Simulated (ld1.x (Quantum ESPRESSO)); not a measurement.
**A TM potential for thallium, from input to tests**

Do these settings give a usable potential? It is generated, then checked for transferability, scattering, ghosts and hardness.

Program: ld1.x (Quantum ESPRESSO) 7.5. Reference atom: PBEsol, scalar-relativistic, spherical and spin-unpolarised. All values are calculated.

## Step 1: The atom and the settings

Typed settings, in words:

| Quantity | Value |
| --- | --- |
| element | thallium (Tl, Z = 81) |
| type | norm-conserving Troullier–Martins (Kleinman–Bylander form) |
| frozen core | [Xe] 4f14 |
| valence charge | 13 |
| reference configuration | 5d10 6s2 6p1 |
| partial waves | 6s (bound): rc 2.20 bohr; 6p (bound): rc 2.75 bohr; 5d (bound): rc 1.60 bohr |
| local potential | the d channel |
| core correction | not asked for |

## Step 2: The generation run

Input file Tl.in:

```
 &input
   title='Tl', zed=81., rel=1, dft='PBESOL', iswitch=3,
   config='[Xe] 4f14 5d10 6s2 6p1',
   nld=3, rlderiv=3.00, eminld=-3.0, emaxld=5.0, deld=0.02
 /
 &inputp
   pseudotype=2, tm=.true., lloc=2,
   nlcc=.false.,
   file_pseudopw='Tl.UPF', file_wfcaegen='ae.wfc', file_wfcncgen='nc.wfc', file_beta='beta', file_chi='chi'
 /
3
6S  1  0   2.00   0.00  2.20  2.20  0.0
6P  2  1   1.00   0.00  2.75  2.75  0.0
5D  3  2  10.00   0.00  1.60  1.60  0.0
 &test
   configts(1)='5d10 6s2 6p1'
 /
```

The run is started by

```bash
$ ld1.x < Tl.in > Tl.out
```

What the program wrote to Tl.out (without the banner and most projector matrices):

```text
     Program LD1 v.7.5
     --------------------------- All-electron run ----------------------------

     Tl
     scalar relativistic calculation

     atomic number is 81.00
     dft =PBESOL   lsd =0 sic =0 latt =0  beta=0.20 tr2=1.0E-14
     Exchange-correlation= PBESOL
                           (   1   4  10   8   0   0   0)
     mesh =1281 r(mesh) = 100.03807 a.u. xmin = -7.00 dx = 0.01250
     1 Ry =  13.60569312 eV, c = 137.03599908

     n l     nl                  e(Ry)          e(Ha)          e(eV)
     1 0     1S 1( 2.00)     -6292.1503     -3146.0751    -85609.0657
     2 0     2S 1( 2.00)     -1120.3199      -560.1599    -15242.7285
     2 1     2P 1( 6.00)      -963.5122      -481.7561    -13109.2520
     3 0     3S 1( 2.00)      -267.3969      -133.6985     -3638.1205
     3 1     3P 1( 6.00)      -222.2789      -111.1394     -3024.2584
     4 0     4S 1( 2.00)       -59.6541       -29.8270      -811.6348
     4 1     4P 1( 6.00)       -44.8671       -22.4335      -610.4476
     3 2     3D 1(10.00)      -175.5648       -87.7824     -2388.6808
     5 0     5S 1( 2.00)        -9.6313        -4.8156      -131.0403
     5 1     5P 1( 6.00)        -5.5923        -2.7961       -76.0867
     4 2     4D 1(10.00)       -27.5509       -13.7754      -374.8486
     4 3     4F 1(14.00)        -8.3845        -4.1922      -114.0769
     5 2     5D 1(10.00)        -1.1377        -0.5688       -15.4787
     6 0     6S 1( 2.00)        -0.7053        -0.3526        -9.5961
     6 1     6P 1( 1.00)        -0.1735        -0.0868        -2.3607

     final scf error:  6.2E-15 reached in  28 iterations

     Etot =  -40480.941842 Ry,  -20240.470921 Ha, -550771.272032 eV

     Ekin =   45607.732946 Ry,   22803.866473 Ha,  620524.818494 eV
     Encl = -100983.297891 Ry,  -50491.648945 Ha,-1373947.761649 eV
     Eh   =   15640.319569 Ry,    7820.159784 Ha,  212797.388400 eV
     Exc  =    -745.696466 Ry,    -372.848233 Ha,  -10145.717277 eV

     normalization and overlap integrals

     s(1S/1S) =  1.000000  <r> =   0.0163  <r2> =    0.0004  r(max) =   0.0100
     s(2S/2S) =  1.000000  <r> =   0.0688  <r2> =    0.0056  r(max) =   0.0582
     s(2P/2P) =  1.000000  <r> =   0.0624  <r2> =    0.0048  r(max) =   0.0482
     s(3S/3S) =  1.000000  <r> =   0.1776  <r2> =    0.0361  r(max) =   0.1642
     s(3P/3P) =  1.000000  <r> =   0.1793  <r2> =    0.0373  r(max) =   0.1642
     s(4S/4S) =  1.000000  <r> =   0.3917  <r2> =    0.1731  r(max) =   0.3699
     s(4P/4P) =  1.000000  <r> =   0.4177  <r2> =    0.1983  r(max) =   0.3889
     s(3D/3D) =  1.000000  <r> =   0.1625  <r2> =    0.0309  r(max) =   0.1327
     s(5S/5S) =  1.000000  <r> =   0.8766  <r2> =    0.8616  r(max) =   0.8030
     s(5P/5P) =  1.000000  <r> =   1.0074  <r2> =    1.1463  r(max) =   0.8986
     s(4D/4D) =  1.000000  <r> =   0.4399  <r2> =    0.2234  r(max) =   0.3938
     s(4F/4F) =  1.000000  <r> =   0.4677  <r2> =    0.2629  r(max) =   0.3563
     s(5D/5D) =  1.000000  <r> =   1.3912  <r2> =    2.2796  r(max) =   1.1113
     s(6S/6S) =  1.000000  <r> =   2.4730  <r2> =    6.9860  r(max) =   2.0762
     s(6P/6P) =  1.000000  <r> =   3.8063  <r2> =   17.1935  r(max) =   2.9097

     ------------------------ End of All-electron run ------------------------

     --------------------- Generating NC pseudopotential ---------------------

      Generating local pot.: lloc=2, matching radius rcloc =   1.6000

      Wfc   6S  rcut= 2.183  Using Troullier-Martins method

      Wfc   6P  rcut= 2.733  Using Troullier-Martins method

     ------------------- End of pseudopotential generation -------------------

     [... the all-electron block is printed once more ...]


     Computing logarithmic derivative in   3.00213
     Message from routine run_pseudo:
     Warning: convergence not achieved
     Computing logarithmic derivative in   3.00213
     Computing the partial wave expansion
     R is outside the sphere for l=    0 j= 0.00
     R is outside the sphere for l=    1 j= 0.00
       no projector for channel:   2

     ---------------------- Testing the pseudopotential ----------------------

     Tl
     scalar relativistic calculation

     atomic number is 81.00   valence charge is 13.00
     dft =PBESOL   lsd =0 sic =0 latt =0  beta=0.20 tr2=1.0E-14
     mesh =1281 r(mesh) = 100.03807 xmin = -7.00 dx = 0.01250

     n l     nl             e AE (Ry)        e PS (Ry)    De AE-PS (Ry)
     3 2     5D   1(10.00)       -1.13766       -1.13767        0.00001
     1 0     6S   1( 2.00)       -0.70530       -0.70530        0.00000
     2 1     6P   1( 1.00)       -0.17351       -0.17351        0.00000

     eps = 3.2E-11  iter =201

     Etot =  -40480.941842 Ry,  -20240.470921 Ha, -550771.272032 eV
     Etotps =  -100.170260 Ry,     -50.085130 Ha,   -1362.885820 eV

     Ekin =      63.857004 Ry,      31.928502 Ha,     868.818799 eV
     Encl =    -244.138238 Ry,    -122.069119 Ha,   -3321.669940 eV
     Ehrt =      91.173651 Ry,      45.586826 Ha,    1240.480720 eV
     Ecxc =     -12.948665 Ry,      -6.474332 Ha,    -176.175556 eV
     Epseu=       1.885987 Ry,       0.942993 Ha,      25.660157 eV

     ---------------------- End of pseudopotential test ----------------------
```

Wall time 7.8 s (1 thread of Neoverse-V1, shared host). (Generation and the later configuration tests together.)

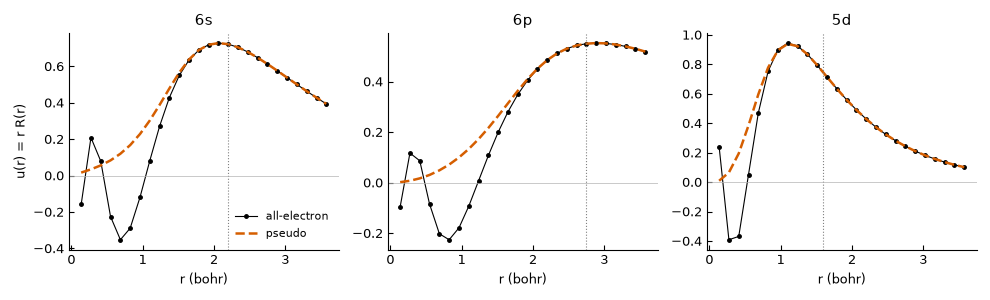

All-electron and pseudo partial waves (6s, 6p, 5d), with the matching radii dotted. The curves join 26 sampled radii, too few to resolve the innermost nodes.

## Step 3: Configuration tests

Input file Tl.test.in:

```
 &input
   title='Tl', zed=81., rel=1, dft='PBESOL', iswitch=2,
   config='[Xe] 4f14 5d10 6s2 6p1'
 /
 &test
   file_pseudo='Tl.UPF', nconf=8,
   configts(1)='5d10 6s2 6p1',
   configts(2)='5d10 6s2 6p0',
   configts(3)='5d10 6s1 6p0',
   configts(4)='5d10 6s0 6p0',
   configts(5)='5d10 6s2 6p1.3',
   configts(6)='5d9 6s2 6p2',
   configts(7)='5d9 6s0 6p0',
   configts(8)='5d10 6s1 6p2'
 /
```

The run is started by

```bash
$ ld1.x < Tl.test.in > Tl.test.out
```

Tl.test.out, the pseudopotential blocks, each with the warnings that came before it:

```text
     Warning: convergence not achieved
     ---------------------- Testing the pseudopotential ----------------------

     Tl
     scalar relativistic calculation

     atomic number is 81.00   valence charge is 13.00
     dft =PBESOL   lsd =0 sic =0 latt =0  beta=0.20 tr2=1.0E-14
     mesh =1281 r(mesh) = 100.03807 xmin = -7.00 dx = 0.01250

     n l     nl             e AE (Ry)        e PS (Ry)    De AE-PS (Ry)
     3 2     5D   1(10.00)       -1.13766       -1.13767        0.00001
     1 0     6S   1( 2.00)       -0.70530       -0.70530        0.00000
     2 1     6P   1( 1.00)       -0.17351       -0.17351        0.00000

     eps = 3.4E-11  iter =201

     Etot =  -40480.941842 Ry,  -20240.470921 Ha, -550771.272032 eV
     Etotps =  -100.170260 Ry,     -50.085130 Ha,   -1362.885820 eV

     Ekin =      63.857004 Ry,      31.928502 Ha,     868.818799 eV
     Encl =    -244.138238 Ry,    -122.069119 Ha,   -3321.669940 eV
     Ehrt =      91.173651 Ry,      45.586826 Ha,    1240.480720 eV
     Ecxc =     -12.948665 Ry,      -6.474332 Ha,    -176.175556 eV
     Epseu=       1.885987 Ry,       0.942993 Ha,      25.660157 eV

     ---------------------- End of pseudopotential test ----------------------

     Warning: convergence not achieved
     ---------------------- Testing the pseudopotential ----------------------

     Tl
     [...]
     n l     nl             e AE (Ry)        e PS (Ry)    De AE-PS (Ry)
     3 2     5D   1(10.00)       -1.67445       -1.67234       -0.00211
     1 0     6S   1( 2.00)       -1.20366       -1.20385        0.00019
     2 1     6P   1( 0.00)       -0.59945       -0.59966        0.00021

     eps = 9.1E-10  iter =201

     Etot =  -40480.563516 Ry,  -20240.281758 Ha, -550766.124649 eV
     Etotps =   -99.791641 Ry,     -49.895820 Ha,   -1357.734443 eV
     dEtot_ae =       0.378326 Ry
     dEtot_ps =       0.378619 Ry,   Delta E=      -0.000294 Ry

     [...]
     ---------------------- End of pseudopotential test ----------------------

     Warning: convergence not achieved
     Warning: n=2, l=1 expected 0 nodes, found 1
     ---------------------- Testing the pseudopotential ----------------------

     Tl
     [...]
     n l     nl             e AE (Ry)        e PS (Ry)    De AE-PS (Ry)
     3 2     5D   1(10.00)       -2.43955       -2.43454       -0.00501  !
     1 0     6S   1( 1.00)       -1.86864       -1.86893        0.00029
     2 1     6P   1( 0.00)       -1.17313       -1.17313        0.00000

     eps = 1.7E-10  iter =201

     Etot =  -40479.031586 Ry,  -20239.515793 Ha, -550745.281671 eV
     Etotps =   -98.258880 Ry,     -49.129440 Ha,   -1336.880172 eV
     dEtot_ae =       1.910256 Ry
     dEtot_ps =       1.911380 Ry,   Delta E=      -0.001124 Ry

     [...]
     ---------------------- End of pseudopotential test ----------------------

     ---------------------- Testing the pseudopotential ----------------------

     Tl
     [...]
     n l     nl             e AE (Ry)        e PS (Ry)    De AE-PS (Ry)
     3 2     5D   1(10.00)       -3.25911       -3.25026       -0.00885  !
     1 0     6S   1( 0.00)       -2.57250       -2.57173       -0.00077
     2 1     6P   1( 0.00)       -1.79222       -1.79222        0.00000

     eps = 9.1E-15  iter = 11

     Etot =  -40476.814658 Ry,  -20238.407329 Ha, -550715.118838 eV
     Etotps =   -96.041249 Ry,     -48.020624 Ha,   -1306.707761 eV
     dEtot_ae =       4.127184 Ry
     dEtot_ps =       4.129011 Ry,   Delta E=      -0.001828 Ry

     [...]
     ---------------------- End of pseudopotential test ----------------------

     Warning: convergence not achieved
     ---------------------- Testing the pseudopotential ----------------------

     Tl
     [...]
     n l     nl             e AE (Ry)        e PS (Ry)    De AE-PS (Ry)
     3 2     5D   1(10.00)       -1.00914       -1.00934        0.00020
     1 0     6S   1( 2.00)       -0.58235       -0.58231       -0.00004
     2 1     6P   1( 1.30)       -0.06960       -0.06958       -0.00003

     eps = 1.6E-11  iter =201

     Etot =  -40480.977902 Ry,  -20240.488951 Ha, -550771.762656 eV
     Etotps =  -100.206333 Ry,     -50.103166 Ha,   -1363.376613 eV
     dEtot_ae =      -0.036060 Ry
     dEtot_ps =      -0.036073 Ry,   Delta E=       0.000012 Ry

     [...]
     ---------------------- End of pseudopotential test ----------------------

     Warning: convergence not achieved
     Warning: n=1, l=0 expected 0 nodes, found 2
     ---------------------- Testing the pseudopotential ----------------------

     Tl
     [...]
     n l     nl             e AE (Ry)        e PS (Ry)    De AE-PS (Ry)
     3 2     5D   1( 9.00)       -1.45407       -2.66365        1.20958  !
     1 0     6S   1( 2.00)       -0.86258       -1.97300        1.11042  !
     2 1     6P   1( 2.00)       -0.25766       -0.25766        0.00000

     eps = 1.2E-09  iter =201

     Etot =  -40479.861461 Ry,  -20239.930730 Ha, -550756.572698 eV
     Etotps =   -98.146845 Ry,     -49.073423 Ha,   -1335.355857 eV
     dEtot_ae =       1.080381 Ry
     dEtot_ps =       2.023415 Ry,   Delta E=      -0.943034 Ry

     [...]
     ---------------------- End of pseudopotential test ----------------------

     ---------------------- Testing the pseudopotential ----------------------

     Tl
     [...]
     n l     nl             e AE (Ry)        e PS (Ry)    De AE-PS (Ry)
     3 2     5D   1( 9.00)       -4.37135       -4.36700       -0.00436
     1 0     6S   1( 0.00)       -3.44441       -3.43909       -0.00532  !
     2 1     6P   1( 0.00)       -2.55263       -3.30391        0.75129  !

     eps = 1.0E-16  iter =  9

     Etot =  -40473.006483 Ry,  -20236.503241 Ha, -550663.305972 eV
     Etotps =   -92.238801 Ry,     -46.119401 Ha,   -1254.972823 eV
     dEtot_ae =       7.935359 Ry
     dEtot_ps =       7.931459 Ry,   Delta E=       0.003900 Ry

     [...]
     ---------------------- End of pseudopotential test ----------------------

     Warning: convergence not achieved
     ---------------------- Testing the pseudopotential ----------------------

     Tl
     [...]
     n l     nl             e AE (Ry)        e PS (Ry)    De AE-PS (Ry)
     3 2     5D   1(10.00)       -1.27287       -1.27419        0.00132
     1 0     6S   1( 1.00)       -0.79745       -0.79789        0.00044
     2 1     6P   1( 2.00)       -0.23475       -0.23482        0.00007

     eps = 1.1E-11  iter =201

     Etot =  -40480.394353 Ry,  -20240.197177 Ha, -550763.823067 eV
     Etotps =   -99.622479 Ry,     -49.811239 Ha,   -1355.432875 eV
     dEtot_ae =       0.547489 Ry
     dEtot_ps =       0.547781 Ry,   Delta E=      -0.000293 Ry

     [...]
     ---------------------- End of pseudopotential test ----------------------
```

1 test gave no usable energy difference (5d9 6s2 6p2).

Energies count from the reference configuration 5d10 6s2 6p1; the error is all-electron less pseudo. A star marks tests that logged a warning. The frozen-core shift comes from a second all-electron run, not shown, with the core orbitals held at their reference shape; it is that run's ΔE less the relaxed one.

```csv
valence configuration,charge,ΔE all-electron (eV),error AE − PS (meV),frozen-core shift (meV)
5d10 6s2 6p0 *,+1,5.147,-4.0,+2.5
5d10 6s1 6p0 *,+2,25.990,-15,+11
5d10 6s0 6p0,+3,56.153,-25,+30
5d10 6s2 6p1.3 *,-0.3,-0.491,+0.2,-0.2
5d9 6s0 6p0,+4,107.966,+53,+170
5d10 6s1 6p2 *,0,7.449,-4.0,+1.9
```

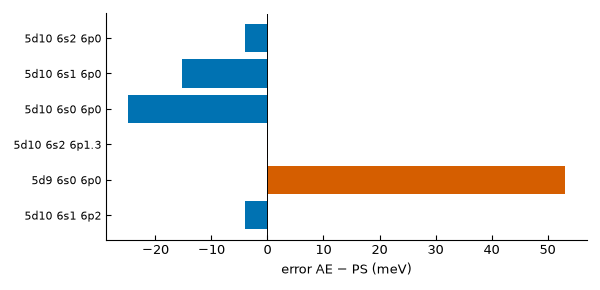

Error of the potential in each test configuration.

## Step 4: Does it scatter like the atom?

Taken from the files of the generation run. The phase is arctan(r·u′/u) with u = r·R, unwrapped, with energies in Ry. A pole is an energy at which the radial function vanishes at the test radius. The pseudo phase is shifted by a multiple of π to meet the all-electron one at the reference energy. Levels narrower than the energy grid can be missing from the poles. The last column is the largest difference on the grid between −1 and +1 Ry.

```tsv
channel	radius (bohr)	reference (Ry)	poles AE	poles PS	window around the reference with phases within 0.05 rad (Ry)	largest difference near zero (rad)
s	3.00	-0.71	0.07	0.07	below 1.9	0.005
p	3.00	-0.17	1.41	-1.45, 1.42	-1.4 to 3.6	0.005
d	3.00	-1.14	-1.05, 3.64	-1.05, 3.60	the whole range	0.006
```

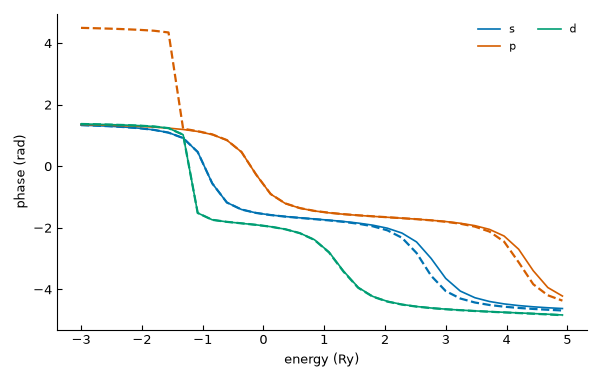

All-electron (solid) and pseudo (dashed) phases against energy.

## Step 5: Cutoff and ghost test in a Bessel basis

This step uses the generator's waves and projectors in a separate script. Basis: spherical Bessel functions vanishing at 20 bohr, q² up to the cutoff; potential fixed at the reference.

All-electron valence levels (Ry): 6s -0.7053, 6p -0.1735, 5d -1.1377. The lowest levels of each channel (Ry) by cutoff; the last column sums, over occupied levels, occupation times the distance from the level at 400 Ry. A positive value at high cutoff is not a bound level.

```
cutoff (Ry)     s #1     s #2     p #1     p #2     d #1    f #1  Σ f·Δε (mRy)
          8  -1.2112  -0.6932  -0.1720   0.0261  -0.0851  0.0990       10551.0
         12  -3.4758  -0.6961  -0.1734   0.0260  -0.3658  0.0990        7737.3
         21  -5.9057  -0.7033  -0.6150  -0.1734  -0.8764  0.0990        2617.0
         30  -6.3528  -0.7050  -1.3010  -0.1735  -1.0628  0.0990         749.4
         45  -6.4212  -0.7052  -1.4488  -0.1735  -1.1345  0.0990          32.3
         50  -6.4212  -0.7053  -1.4523  -0.1735  -1.1371  0.0990           6.0
         55  -6.4215  -0.7053  -1.4533  -0.1735  -1.1375  0.0990           2.0
         80  -6.4227  -0.7053  -1.4539  -0.1735  -1.1376  0.0990           0.8
        100  -6.4229  -0.7053  -1.4542  -0.1735  -1.1377  0.0990           0.1
        400  -6.4230  -0.7053  -1.4542  -0.1735  -1.1377  0.0990           0.0
```

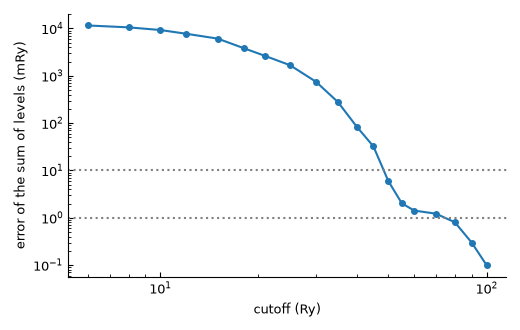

Occupation-weighted error of the valence levels against the cutoff; the dotted lines mark 10 and 1 mRy.

The sum stays within 10 mRy from 50 Ry and within 1 mRy from 80 Ry. The sum leaves out empty levels, which can need more. Ghost test: ghost states, bound below the all-electron valence or empty levels of the same l: s at -87.4 eV, p at -19.8 eV.

## Step 6: Results

```
                                                quantity                                       value
               cutoffs for 10 and 1 mRy, occupied levels                             50 Ry and 80 Ry
                                            bound ghosts              s at -87.39 eV, p at -19.79 eV
                            largest test error (AE − PS)  +53 meV, for 5d9 6s0 6p0 (1 test unsolved)
largest phase difference near zero energy, channels read                                   0.006 rad
```

A bound ghost (s, p) makes it unfit for use: electrons can fall into a state that the atom doesn't have. The worst unpolarised test, 5d9 6s0 6p0, is off by 53 meV on 108.0 eV; by total energies transferability rates as fair where solved. That test lies far up in energy; among those under 40 eV, nearer to bonding, the largest error is 15 meV. Of the tests 1 gave no usable energy difference, which is a warning in itself. It counts as of middling hardness, with 50 Ry needed at the looser tolerance. The slowest occupied level is 5d: taken alone it needs 50 Ry to come within 1 mRy, against 25 Ry for 6s. Near zero energy the phases of the channels with partial waves agree within 0.006 rad. The pseudo curves have a pole with no partner nearby in the atom's: p at -1.45 Ry. All of this concerns the isolated atom, not yet a solid.
